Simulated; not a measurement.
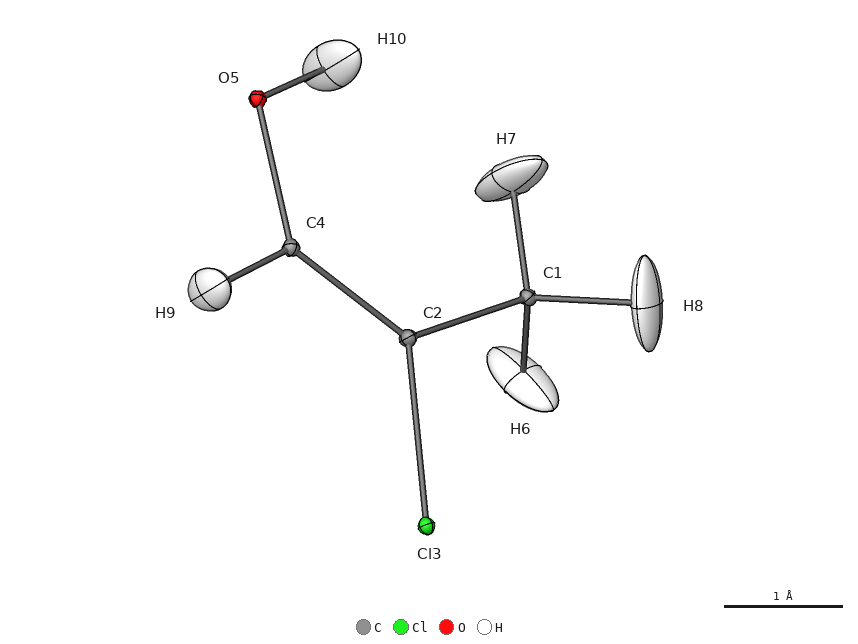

Displacement ellipsoids at the 50 % level, from the internal vibrations of the free molecule (harmonic, no overall translation or rotation; no half-axis is drawn under 0.075 Å). Vibrations computed with RKS PBE0-D4/def2-TZVP. Temperature: 100 K.

Give the displacement parameters, one line for each set of equivalent atoms.

```
  atom  U_eq (Å²)   rms amplitudes (Å)
    C1     0.0015  0.021, 0.043, 0.047
    C2     0.0020  0.034, 0.040, 0.057
   Cl3    0.00041  0.014, 0.020, 0.025
    C4     0.0017  0.034, 0.037, 0.050
    O5     0.0014  0.034, 0.036, 0.040
H6, H8     0.0314  0.077, 0.131, 0.267
    H7     0.0339  0.083, 0.134, 0.277
    H9     0.0151  0.078, 0.120, 0.157
   H10     0.0265  0.072, 0.131, 0.239
```

Timing: the PBE0-D4/def2-TZVP vibrational analysis behind this (10 atoms in its input) took 2 min of wall time on 4 threads of Intel Xeon Platinum 8259CL. The host was shared, and the program was a development build.
